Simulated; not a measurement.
**GaNH3Cl: geometry relaxation**

GaNH3Cl, computed with RKS PBE-D4/def2-SVP.

The input holds or restrains some coordinates. It belongs to a series of runs on one base structure; here: pulled along the bonds that form and break, towards end A.

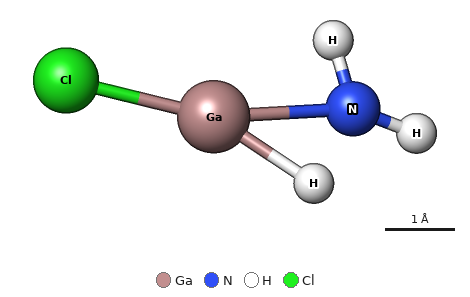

Figure 1. The input geometry (ball-and-stick view, seen at a tilt). Sticks mark near contacts.

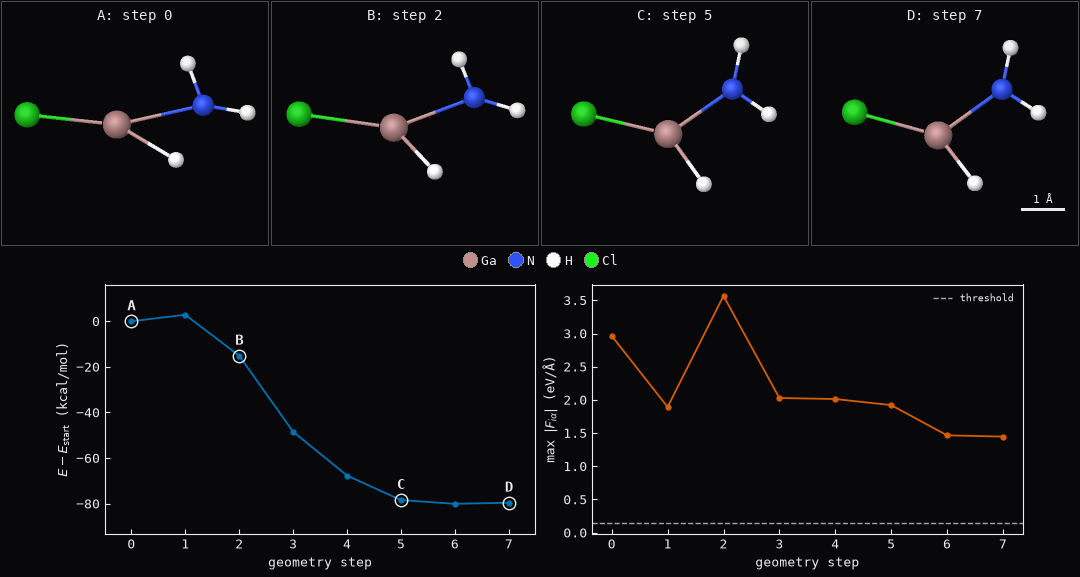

Figure 2. Frames of the restrained relaxation (ball-and-stick view, seen at a tilt) above the curves, on which the letters mark them (the first geometry is step 0 here and step 1 in the log).

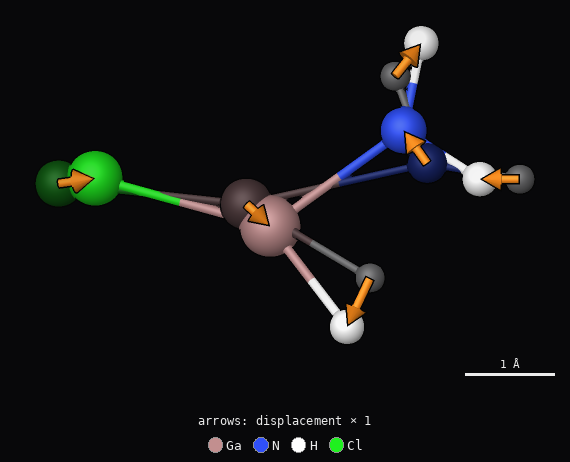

Figure 3. Start (faint) and end (solid) with the displacements as orange arrows, at true length (ball-and-stick view, seen at a tilt). The two geometries are laid on each other by the best rigid fit. The energy falls by 79.6 kcal/mol in 7 geometry steps. The largest force component goes from 3 to 1.4 eV/Å. H5 moves most after the best rigid fit: 0.61 Å. Largest moves by element: H 0.61 Å, N 0.46 Å, Cl 0.44 Å, Ga 0.38 Å. Among the contacts that change: Ga1–N2 2.130 → 1.873 Å, Ga1–H5 1.770 → 1.549 Å, Ga1–Cl6 2.240 → 2.139 Å, N2–H3 1.060 → 1.025 Å. Among the angles that change: Ga1–N2–H3 80.8° → 132.3°, Ga1–N2–H4 156.7° → 112.4°, N2–Ga1–H5 42.8° → 84.8°. (Atoms are counted from 1 in the order of the input.)

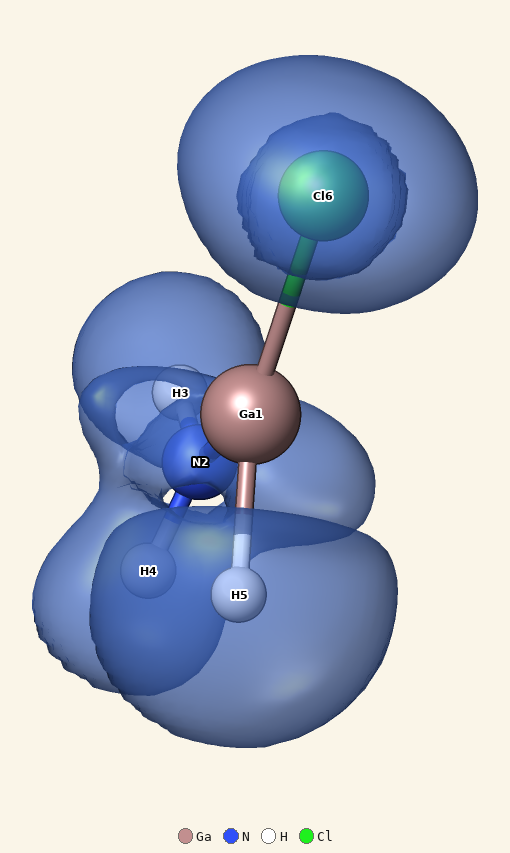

Figure 4. Isosurface of the ELF at 0.75 (blue), seen at an oblique angle. Only the valence region is drawn (cores and ρ < 0.01 e/Å³ removed). Profiles from the grid: Ga–N (1.87 Å): the ELF peaks at about 0.85 in the valence shell of N, 0.6 Å from its nucleus, and is about 0.35 at the midpoint. Ga–Cl (2.14 Å): the ELF peaks at about 0.85 in the valence shell of Cl, 0.8 Å from its nucleus, and is about 0.55 at the midpoint.

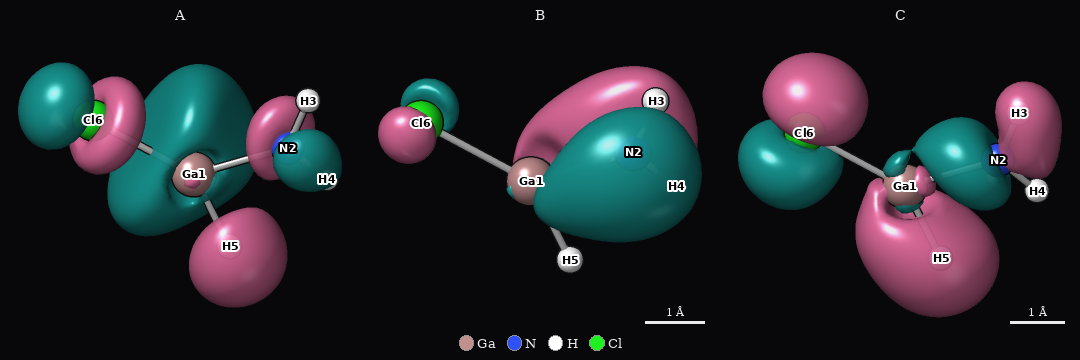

Figure 5. Three frontier orbitals at ±0.1 Å⁻³ᐟ² (teal and pink are the two phases). C is the HOMO−1 (−7.04 eV). It lies mainly on Cl6 (30 %), H5 (25 %), Ga1 (20 %) and N2 (20 %). B is the HOMO (−5.80 eV). A is the LUMO (−1.69 eV). By Hirshfeld shares it lies mainly on Ga1 (55 %), Cl6 (20 %), H5 (10 %) and N2 (10 %). The HOMO–LUMO gap is 4.11 eV between the orbital energies.

The input and output of the run follow.

Input
```yaml
crystal:
  periodic: [false, false, false]
  atoms:
    - { symbol: Ga, position_ang: [0.0, 0.0, 0.0] }
    - { symbol: "N", position_ang: [1.3882, 0.0, 1.6155] }
    - { symbol: H, position_ang: [0.5112, -0.2713, 2.1455] }
    - { symbol: H, position_ang: [2.2651, 0.2713, 2.1455] }
    - { symbol: H, position_ang: [1.7585, 0.0, 0.2012] }
    - { symbol: Cl, position_ang: [-1.9398, 0.0, -1.12] }
basis:
  gaussian: { orbitals: def2-SVP }
hamiltonian:
  xc: pbe
  dispersion: d4
relax:
  f_tol: 0.15
  max_steps: 25
  restrain:
    - { distance: [1, 4], at: 2.26, k: 30.0 }
    - { distance: [0, 1], at: 1.93, k: 30.0 }
    - { distance: [0, 4], at: 1.57, k: 30.0 }
output:
  orbitals: {}
```

Launched with:
```bash
dft run input.yaml --threads 1 --pin off --max-ram 2048MiB --backend cpu --events-out ev --progress --plain --runs-dir out
```

What the program printed
```
The last accepted step is kept in [file] (removed where the run ends without a failure and the disk answers)
Engine: dft, aarch64-unknown-linux-gnu
Functional definition: PBE
  parameter kappa = 0.804
  parameter beta = 0.06672455060314922
  exchange = pbe_x(kappa = kappa, mu = beta*pi^2/3)
  correlation = pbe_c(beta = beta)
896 factors; their error is unknown
mean field evaluation 1: about -66399.5934 eV, gradient 7.2e1 eV
mean field evaluation 2: about -66309.2804 eV, gradient 1.5e2 eV
mean field evaluation 4: about -66407.1625 eV, gradient 3.0e1 eV
mean field evaluation 8: about -66410.6259 eV, gradient 6.1e-1 eV
mean field evaluation 16: about -66410.5782 eV, gradient 1.9e-3 eV
mean field -66410.57821370 eV, -2440.5437346466 hartree, gradient 2.0e-5 eV, S^2 0.000000; 0 other end points of the search recorded, 0 dependent functions left out
the calculation of the forces begins
reference -66410.57824771 eV, -2440.5437358967 hartree; 29, 29 occupied and 50, 50 virtual orbitals, 896 factors
relax step   1: F+E_penalty+E_count = -66410.67293635 eV  Δ(F+E_penalty+E_count) = +0.000e0 eV  max|allowed force component| = 2.964e0 eV/Å  E_restraint = 10.75258628 eV  max|allowed force component, restraints' pulls added| = 2.135e1 eV/Å  Δτ_max = 0.0000 Å  (31 SCF iters, accepted)
  distance N 1 - H 4 = 1.4620 Å
  distance Ga 0 - N 1 = 2.1300 Å
  distance Ga 0 - H 4 = 1.7700 Å
these checks for a lower state are left out or cut short: starts, cluster_reference, orbital_swaps, neighbouring_geometries, increment
896 factors; their error is unknown
mean field -66410.45260302 eV, -2440.5391185396 hartree, gradient 1.6e-5 eV, S^2 0.000000; 0 other end points of the search recorded, 0 dependent functions left out
the calculation of the forces begins
reference -66410.45263759 eV, -2440.5391198100 hartree; 29, 29 occupied and 50, 50 virtual orbitals, 896 factors
relax step   2: F+E_penalty+E_count = -66410.54855561 eV  Δ(F+E_penalty+E_count) = +1.244e-1 eV  max|allowed force component| = 1.894e0 eV/Å  E_restraint = 4.51931391 eV  max|allowed force component, restraints' pulls added| = 1.554e1 eV/Å  Δτ_max = 0.1948 Å  (37 SCF iters, accepted)
  distance N 1 - H 4 = 1.7503 Å
  distance Ga 0 - N 1 = 2.1075 Å
  distance Ga 0 - H 4 = 1.6699 Å
these checks for a lower state are left out or cut short: starts, cluster_reference, orbital_swaps, neighbouring_geometries, increment
896 factors; their error is unknown
mean field evaluation 32: about -66411.2344 eV, gradient 2.6e0 eV
mean field -66411.23100563 eV, -2440.5677243079 hartree, gradient 1.5e-5 eV, S^2 0.000000; 0 other end points of the search recorded, 0 dependent functions left out
the calculation of the forces begins
reference -66411.23104064 eV, -2440.5677255943 hartree; 29, 29 occupied and 50, 50 virtual orbitals, 896 factors
relax step   3: F+E_penalty+E_count = -66411.32825085 eV  Δ(F+E_penalty+E_count) = -7.797e-1 eV  max|allowed force component| = 3.567e0 eV/Å  E_restraint = 1.01484879 eV  max|allowed force component, restraints' pulls added| = 8.749e0 eV/Å  Δτ_max = 0.1949 Å  (41 SCF iters, accepted)
  distance N 1 - H 4 = 2.0277 Å
  distance Ga 0 - N 1 = 2.0424 Å
  distance Ga 0 - H 4 = 1.6027 Å
these checks for a lower state are left out or cut short: starts, cluster_reference, orbital_swaps, neighbouring_geometries, increment
896 factors; their error is unknown
mean field -66412.67367675 eV, -2440.6207414934 hartree, gradient 1.7e-5 eV, S^2 0.000000; 0 other end points of the search recorded, 0 dependent functions left out
the calculation of the forces begins
reference -66412.67371238 eV, -2440.6207428027 hartree; 29, 29 occupied and 50, 50 virtual orbitals, 896 factors
relax step   4: F+E_penalty+E_count = -66412.77349739 eV  Δ(F+E_penalty+E_count) = -1.445e0 eV  max|allowed force component| = 2.028e0 eV/Å  E_restraint = 0.00436167 eV  max|allowed force component, restraints' pulls added| = 2.140e0 eV/Å  Δτ_max = 0.1948 Å  (35 SCF iters, accepted)
  distance N 1 - H 4 = 2.2645 Å
  distance Ga 0 - N 1 = 1.9407 Å
  distance Ga 0 - H 4 = 1.5825 Å
these checks for a lower state are left out or cut short: starts, cluster_reference, orbital_swaps, neighbouring_geometries, increment
896 factors; their error is unknown
mean field -66413.50562782 eV, -2440.6513151314 hartree, gradient 1.5e-5 eV, S^2 0.000000; 0 other end points of the search recorded, 0 dependent functions left out
the calculation of the forces begins
reference -66413.50566324 eV, -2440.6513164331 hartree; 29, 29 occupied and 50, 50 virtual orbitals, 896 factors
relax step   5: F+E_penalty+E_count = -66413.60803282 eV  Δ(F+E_penalty+E_count) = -8.345e-1 eV  max|allowed force component| = 2.013e0 eV/Å  E_restraint = 0.04476268 eV  max|allowed force component, restraints' pulls added| = 1.958e0 eV/Å  Δτ_max = 0.2000 Å  (35 SCF iters, accepted)
  distance N 1 - H 4 = 2.3071 Å
  distance Ga 0 - N 1 = 1.9023 Å
  distance Ga 0 - H 4 = 1.5704 Å
these checks for a lower state are left out or cut short: starts, cluster_reference, orbital_swaps, neighbouring_geometries, increment
896 factors; their error is unknown
mean field -66413.96711234 eV, -2440.6682743746 hartree, gradient 1.8e-5 eV, S^2 0.000000; 0 other end points of the search recorded, 0 dependent functions left out
the calculation of the forces begins
reference -66413.96714788 eV, -2440.6682756809 hartree; 29, 29 occupied and 50, 50 virtual orbitals, 896 factors
relax step   6: F+E_penalty+E_count = -66414.07355039 eV  Δ(F+E_penalty+E_count) = -4.655e-1 eV  max|allowed force component| = 1.922e0 eV/Å  E_restraint = 0.17997935 eV  max|allowed force component, restraints' pulls added| = 1.922e0 eV/Å  Δτ_max = 0.1948 Å  (34 SCF iters, accepted)
  distance N 1 - H 4 = 2.3510 Å
  distance Ga 0 - N 1 = 1.8709 Å
  distance Ga 0 - H 4 = 1.5552 Å
these checks for a lower state are left out or cut short: starts, cluster_reference, orbital_swaps, neighbouring_geometries, increment
896 factors; their error is unknown
mean field evaluation 64: about -66414.0491 eV, gradient 4.3e0 eV
mean field -66414.03797474 eV, -2440.6708785200 hartree, gradient 1.8e-5 eV, S^2 0.000000; 0 other end points of the search recorded, 0 dependent functions left out
the calculation of the forces begins
reference -66414.03801002 eV, -2440.6708798164 hartree; 29, 29 occupied and 50, 50 virtual orbitals, 896 factors
relax step   7: F+E_penalty+E_count = -66414.14502256 eV  Δ(F+E_penalty+E_count) = -7.147e-2 eV  max|allowed force component| = 1.466e0 eV/Å  E_restraint = 0.13838598 eV  max|allowed force component, restraints' pulls added| = 4.039e-1 eV/Å  Δτ_max = 0.0724 Å  (28 SCF iters, accepted)
  distance N 1 - H 4 = 2.3311 Å
  distance Ga 0 - N 1 = 1.8692 Å
  distance Ga 0 - H 4 = 1.5480 Å
these checks for a lower state are left out or cut short: starts, cluster_reference, orbital_swaps, neighbouring_geometries, increment
896 factors; their error is unknown
mean field -66414.01659269 eV, -2440.6700927441 hartree, gradient 1.4e-5 eV, S^2 0.000000; 0 other end points of the search recorded, 0 dependent functions left out
the calculation of the forces begins
reference -66414.01662786 eV, -2440.6700940367 hartree; 29, 29 occupied and 50, 50 virtual orbitals, 896 factors
relax step   8: F+E_penalty+E_count = -66414.12378748 eV  Δ(F+E_penalty+E_count) = +2.124e-2 eV  max|allowed force component| = 1.447e0 eV/Å  E_restraint = 0.11003393 eV  max|allowed force component, restraints' pulls added| = 1.024e-1 eV/Å  Δτ_max = 0.0220 Å  (28 SCF iters, accepted)
  distance N 1 - H 4 = 2.3205 Å
  distance Ga 0 - N 1 = 1.8732 Å
  distance Ga 0 - H 4 = 1.5488 Å
896 factors; their error is unknown
mean field evaluation 96: about -66414.0166 eV, gradient 1.6e-5 eV
mean field -66414.01659269 eV, -2440.6700927441 hartree, gradient 1.4e-5 eV, S^2 0.000000; 1 other end points of the search recorded, 0 dependent functions left out
the calculation of the forces begins
reference -66414.01662786 eV, -2440.6700940367 hartree; 29, 29 occupied and 50, 50 virtual orbitals, 896 factors
Total energy: -66414.12382266 eV, -2440.6740333726 hartree
Atom 0 at     0.362782     0.076648    -0.026673 Å, force     1.063377    -0.199533     1.447219 eV/Å
Atom 1 at     0.964729    -0.122861     1.735910 Å, force    -1.272941    -0.011527    -0.042374 eV/Å
Atom 2 at     0.470847    -0.167742     2.632699 Å, force     0.043521     0.044393    -0.004142 eV/Å
Atom 3 at     1.940739     0.163281     1.848604 Å, force     0.002177    -0.020752     0.000311 eV/Å
Atom 4 at     1.868070     0.089040    -0.390999 Å, force     0.169194     0.187131    -1.414447 eV/Å
Atom 5 at    -1.623966    -0.038366    -0.811842 Å, force    -0.005327     0.000289     0.013433 eV/Å
Dipole moment:     0.170885     0.097041     0.235074 e Å
```

Trajectory as extended XYZ (Å, eV, eV/Å), 8 frames, from step=1 to step=8
```
6
Properties=species:S:1:pos:R:3:forces:R:3 step=1 energy=-66410.67294
Ga    0.0000    0.0000    0.0000   -0.1922   0.3488  -2.3001
N     1.3882    0.0000    1.6155    2.9637   1.2783  -0.5945
H     0.5112   -0.2713    2.1455    0.8441  -0.5940  -0.2473
H     2.2651    0.2713    2.1455   -1.2683  -0.1657   0.5250
H     1.7585    0.0000    0.2012   -1.6236  -0.9062   2.4878
Cl   -1.9398    0.0000   -1.1200   -0.7237   0.0387   0.1291
6
Properties=species:S:1:pos:R:3:forces:R:3 step=2 energy=-66410.54856
Ga    0.0800    0.0067    0.0230    1.7218   1.0944  -1.2855
N     1.3439    0.0338    1.7093   -0.0692   0.6130  -1.4393
H     0.4970   -0.2933    2.1755    0.3495  -0.8923   1.8940
H     2.2473    0.2700    2.1785   -1.3033   0.1407   0.6320
H     1.7496   -0.0182    0.0074   -1.1227  -0.8298  -0.6990
Cl   -1.9345    0.0009   -1.1060    0.4239  -0.1259   0.8977
6
Properties=species:S:1:pos:R:3:forces:R:3 step=3 energy=-66411.32825
Ga    0.1716    0.0374    0.0483    2.0379   0.9528  -0.1844
N     1.2579    0.0523    1.7778    0.0312   0.8389  -2.1277
H     0.4888   -0.3189    2.2379   -1.0287  -1.1075   3.5672
H     2.2213    0.2766    2.1882   -2.1123  -0.2519  -0.4684
H     1.7551   -0.0442   -0.1856   -0.4945  -0.3017  -2.1457
Cl   -1.9115   -0.0032   -1.0789    1.5665  -0.1307   1.3590
6
Properties=species:S:1:pos:R:3:forces:R:3 step=4 energy=-66412.77350
Ga    0.2699    0.0675    0.0791    1.2995   0.3179   0.0336
N     1.1692    0.0634    1.7989   -2.0284  -0.0785  -1.1167
H     0.4484   -0.3421    2.3769    0.4948   0.0212   1.9006
H     2.1450    0.2670    2.1265   -1.2965  -0.3128  -0.3844
H     1.7803   -0.0478   -0.3788   -0.2872   0.0569  -1.7692
Cl   -1.8296   -0.0081   -1.0149    1.8178  -0.0047   1.3360
6
Properties=species:S:1:pos:R:3:forces:R:3 step=5 energy=-66413.60803
Ga    0.3216    0.0883    0.0448    0.6403  -0.1413   0.5514
N     1.0738   -0.0012    1.7897   -2.0133  -0.0682  -1.3869
H     0.4449   -0.2563    2.5294    0.1863   0.0372   1.3471
H     2.0681    0.1785    1.9644   -0.3374  -0.0957   0.0333
H     1.8294    0.0297   -0.3899   -0.0914   0.1830  -1.5565
Cl   -1.7547   -0.0389   -0.9507    1.6156   0.0850   1.0116
6
Properties=species:S:1:pos:R:3:forces:R:3 step=6 energy=-66414.07355
Ga    0.3525    0.0493   -0.0052    1.0915  -0.0968   1.2412
N     0.9797   -0.1453    1.7466   -1.6626   0.1412   1.7736
H     0.4427   -0.1550    2.6958    1.3118   0.0828  -1.9217
H     1.9745    0.1659    1.8278   -0.8614  -0.2506   0.1019
H     1.8494    0.1125   -0.4223    0.0752   0.1471  -1.2914
Cl   -1.6157   -0.0274   -0.8550    0.0455  -0.0236   0.0964
6
Properties=species:S:1:pos:R:3:forces:R:3 step=7 energy=-66414.14502
Ga    0.3657    0.0651   -0.0160    0.9199  -0.1655   1.3031
N     0.9717   -0.1305    1.7414   -1.4663  -0.0993  -0.1158
H     0.4718   -0.1752    2.6326    0.0299   0.0539   0.0777
H     1.9335    0.1841    1.8496    0.2362   0.0383   0.0530
H     1.8649    0.0838   -0.4010    0.1741   0.1832  -1.3909
Cl   -1.6243   -0.0273   -0.8189    0.1062  -0.0105   0.0730
6
Properties=species:S:1:pos:R:3:forces:R:3 step=8 energy=-66414.12379
Ga    0.3628    0.0766   -0.0267    1.0634  -0.1995   1.4472
N     0.9647   -0.1229    1.7359   -1.2729  -0.0115  -0.0424
H     0.4708   -0.1677    2.6327    0.0435   0.0444  -0.0041
H     1.9407    0.1633    1.8486    0.0022  -0.0208   0.0003
H     1.8681    0.0890   -0.3910    0.1692   0.1871  -1.4144
Cl   -1.6240   -0.0384   -0.8118   -0.0053   0.0003   0.0134
```

Key numbers

```csv
quantity,value
outcome,converged under the restraints of the input
total energy,−66414.1238 eV
mean-field energy,−66414.0166 eV
"largest force (length of the vector) at the end, held atoms and coordinates included",1.807 eV/Å
hardware,"1 thread of Arm Neoverse V1, 24 GiB of memory available, shared host"
wall time,20 s
peak memory,0.14 GiB
```
